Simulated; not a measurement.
# TaAl3O: what a guessed cell relaxes into, part 3 of 3

Aim: relax a trial structure of TaAl3O and see where it ends.

DFT PBE, scalar-relativistic, plane waves, PAW.

**5. Spin check on a coarse mesh**

File input.yaml:

```yaml
crystal:
  lattice:
    - [2.5428135887, 1.4680941099, 4.5675537103]
    - [-2.5428135887, 1.4680941099, 4.5675537103]
    - [0.0, -2.9361882199, 4.5675537103]
  atoms:
    - { symbol: Ta, position: [0.0, 0.0, 0.0], spin: 1.0 }
    - { symbol: Al, position: [0.0, 0.0, 0.5] }
    - { symbol: Al, position: [0.5, 0.0, 0.0] }
    - { symbol: Al, position: [0.0, 0.5, 0.0] }
    - { symbol: O, position: [0.5, 0.5, 0.5] }
basis:
  ecutwfc: 420
kpoints:
  mp_grid: { grid: [6, 6, 6] }
hamiltonian:
  xc: pbe
scf:
  occupations: { method: gaussian, width: 0.1 }
  lower_state_search: "off"
output:
  forces: true
  stress: true
  eigenvalues: true
  populations: true
magnetization:
  spin_polarized: true
```

The run is started by

```
$ dft run input.yaml --threads 1 --pin off --max-ram 2560MiB --backend cpu --events-out ev --progress --plain --runs-dir out
```

What it wrote (excerpt; [...] marks lines left out):

```text
[...]
SCF converged after 22 iterations
Magnetization: -0.0000 μB (14.0000 up, 14.0000 down)
Absolute magnetization: 0.0000 μB (∫|ρ↑−ρ↓|, with the PAW one-centre terms)
Spin contamination: 0.0000 ħ² per cell (⟨S²⟩ above its minimum at these occupations)
[...]
--- Löwdin populations: 5 sites ---
  site symbol       q [e]    m [muB]
     0     Ta     12.5845    -0.0000
     1     Al      2.8290    -0.0000
     2     Al      2.8290    -0.0000
     3     Al      2.8290    -0.0000
     4      O      6.6618     0.0000
  spilling = 0.009529 (of n_electrons = 28.000000)
```

Wall time 24 s (1 thread of Arm Neoverse V1, shared host); peak memory 0.42 GiB.

By site:

```csv
atom,Löwdin electrons
Ta1,12.58
Al2,2.83
Al3,2.83
Al4,2.83
O5,6.66
```

The Löwdin counts miss 0.27 of the 28 electrons, which the atomic orbitals do not span, so they are no charges.

The same cell is solved with trial moments on Ta. The largest site moment that stays is 0.00 μB and the cell's total 0.00 μB. The workflow keeps spin only above 0.25 μB on a site, so the next run goes without spin.

**6. Relaxation on the finer mesh**

The end of the coarse run is made exact in the group found at a tolerance of 0.06 Å and reduced to its primitive cell.

File input.yaml:

```yaml
crystal:
  lattice:
    - [2.5428135887, 1.4680941099, 4.5675537103]
    - [-2.5428135887, 1.4680941099, 4.5675537103]
    - [0.0, -2.9361882199, 4.5675537103]
  atoms:
    - { symbol: Ta, position: [0.0, 0.0, 0.0] }
    - { symbol: Al, position: [0.0, 0.0, 0.5] }
    - { symbol: Al, position: [0.5, 0.0, 0.0] }
    - { symbol: Al, position: [0.0, 0.5, 0.0] }
    - { symbol: O, position: [0.5, 0.5, 0.5] }
basis:
  ecutwfc: 420
kpoints:
  mp_grid: { grid: [12, 12, 12] }
hamiltonian:
  xc: pbe
scf:
  occupations: { method: gaussian, width: 0.1 }
output:
  forces: true
  stress: true
  eigenvalues: true
  write_density: true
  write_potential: true
  elf: true
  volumetric_format: npy
relax:
  adjacent_minimum: "off"
  f_tol: 0.01
  max_steps: 80
  cell: { stress_tol: 0.05 }
```

The run is started by

```
$ dft run input.yaml --threads 1 --pin off --max-ram 2560MiB --backend cpu --events-out ev --progress --plain --runs-dir out
```

What it wrote (excerpt; [...] marks lines left out):

```text
Warning: RAYON_NUM_THREADS=1 ignored (pool sized by the plan → 1); use --threads N
[...]
[... 5 set-up lines as earlier in the session ...]
[...]
Crystal: 5 atoms, lattice volume = 102.307 Å³
[...]
  cell:  # Å, volume = 102.3065 Å³
    - [2.542813588698571, 1.4680941099174916, 4.567553710305357]
    - [-2.542813588698571, 1.4680941099174916, 4.567553710305357]
    - [0.0, -2.9361882198849836, 4.567553710289286]
  atoms:
    - { symbol: Ta, position: [0.0, 0.0, 0.0] }
    - { symbol: Al, position: [0.0, 0.0, 0.4999999999999999] }
    - { symbol: Al, position: [0.49999999999999994, -5.551115123125783e-17, 0.0] }
    - { symbol: Al, position: [-5.551115123125783e-17, 0.49999999999999994, 0.0] }
    - { symbol: O, position: [0.5, 0.5, 0.49999999999999994] }
```

Run time: 56 s. Hardware: 1 thread of Arm Neoverse V1, shared host; peak memory 0.6 GiB.

The steps of the relaxation:

```
step  E - E(step 1) (eV/cell)  largest force component (eV/Å)  pressure (GPa)  volume (Å³)
   1                   0.0000                          0.0000            0.02       102.31
   2                   0.0000                          0.0000            0.02       102.31
```

Step 1 is the start. Step 2 repeats the geometry before it on a plane-wave basis chosen anew for that cell, so its energy need not be comparable with the rows above.

Lengths and angles in the start's conventional setting:

|  | before | after | change |
| --- | --- | --- | --- |
| a (Å) | 5.086 | 5.086 | 0.0 % |
| b (Å) | 5.086 | 5.086 | 0.0 % |
| c (Å) | 13.703 | 13.703 | 0.0 % |
| volume (Å³/atom) | 20.46 | 20.46 | 0.0 % |
| shortest distance (Å) | 2.543 | 2.543 | 0.0 % |
| space group (0.01 Å) | R-3m | R-3m | same |

Forces and stress were held to the start's 12 operations: a distortion of lower symmetry was not tested.

The maps below are laid out on this run's own conventional cell (a, b, c = 5.086, 5.086, 13.703 Å).

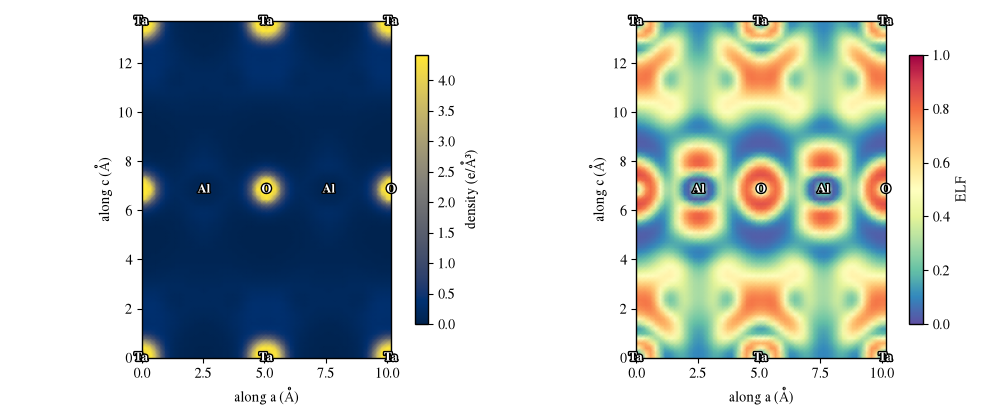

Density (left) and ELF (right) in a lattice plane of the grid's cell (edges 5.09 and 13.70 Å, at 0.000 of the third edge), which holds Ta and Al and O. Only atoms in the plane are labelled; the density scale stops at 4.42 e/Å³. Both are smooth fields of the valence electrons: close to the nuclei they are not physical.

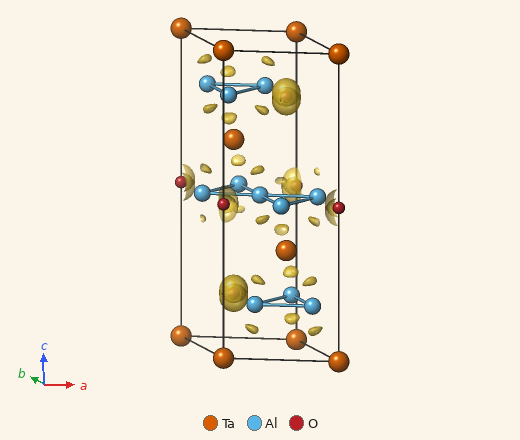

Surface of ELF = 0.80, drawn in one cell.

The highest ELF values outside the cores: 0.86 beside O, off the lines to its neighbours, 0.7 Å from O; 0.86 in the shell around O, 0.6 Å from O; 0.84 on the Al–Ta line, 1.1 Å from Al.

**7. Results**

What follows sums up all 3 parts. Changes of volume or cell count from the first structure of part 1.

```
                                                              quantity                                                                        value
                                symmetry at the end (tolerance 0.05 Å)                                                   space group R-3m (No. 166)
                                                     conventional cell  a = 5.086 Å, b = 5.086 Å, c = 13.703 Å, α = 90.00°, β = 90.00°, γ = 120.00°
                                                                volume                                                                20.46 Å³/atom
energy over the elements (uncorrected; H, N, O, F and Cl as molecules)                                                                +0.77 eV/atom
                                                       gap on the mesh                                                                 none (metal)
```

The space group R-3m (No. 166) is kept, and the volume per atom grows by 32.7 % from the first guess. The formation energy is positive, so the separate elements lie lower. No finished test with a distortion of lower symmetry is shown, so the end may be a saddle point. Spin-orbit coupling is left out for Ta. Other magnetic orders were not searched.
